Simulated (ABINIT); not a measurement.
# Atoms in SnI₂

SnI₂ (space group Fm3̄m, No. 225), with a = 7.695 Å. The picture shows the structure after relaxing cell and atoms with PBEsol in ABINIT.

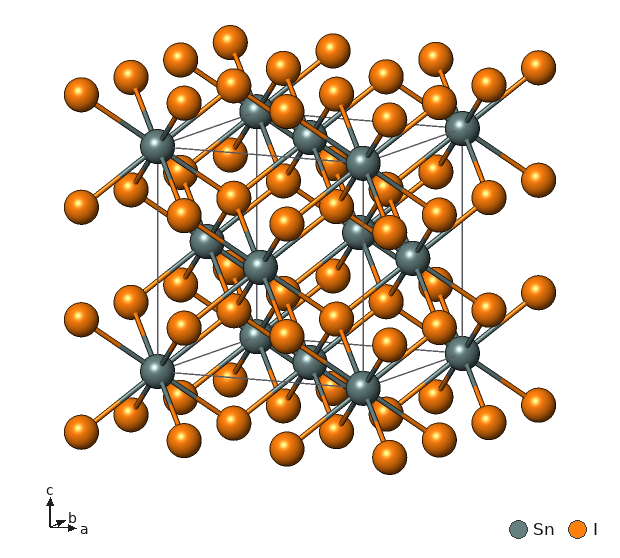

The frame is the conventional cell. Atoms beyond the cell are drawn where they complete the neighbours of those inside.

**How many I atoms surround each Sn, and how are they arranged?** Eight I, at the corners of a regular cube, 3.33 Å away.

**And seen from I: to which atoms is it bound?** To four Sn.

**Which formula do these two numbers give?** Each Sn has 8 bonds to I and each I has 4 to Sn, so there are 8/4 = 2 I for each Sn: SnI₂.

This arrangement was built for the calculation; it isn't taken from a measured crystal.

Measured cost: 54 s on 4 MPI ranks of Arm Neoverse V2, shared host (ABINIT, relax cell and atoms, PBEsol, SnI2, 3 atoms, k-mesh 4×4×4, cutoff 36 Ha).
